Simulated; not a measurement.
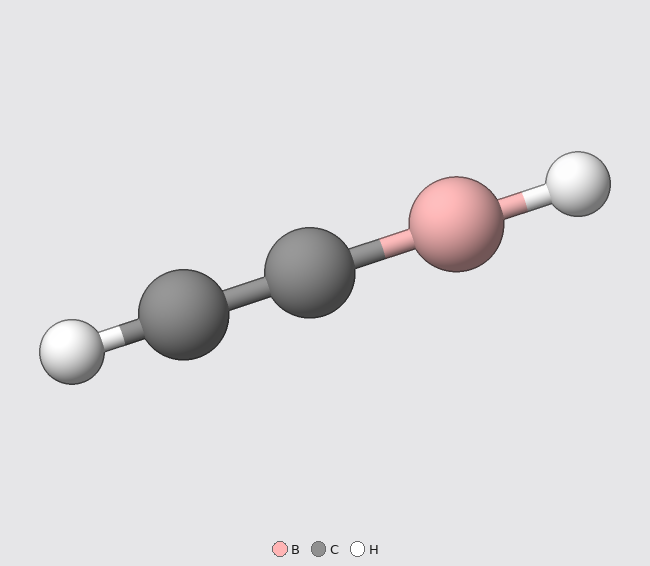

Charge +1, singlet. The geometry was computed by an optimisation with PBE0-D4/def2-TZVP. No frequency run is at hand to confirm it as a minimum. Method: RKS PBE0-D4/def2-TZVPP.

Give the HOMO energy (Kohn–Sham orbital) at this level.

−16.17 eV.

What is the HOMO–LUMO gap?

6.47 eV.

The PBE0-D4/def2-TZVPP run behind this (5 atoms in its input) took 0.95 s of wall time on 2 threads of Intel Xeon Platinum 8175M. The host was shared, so the time is rough. The program was a development build.
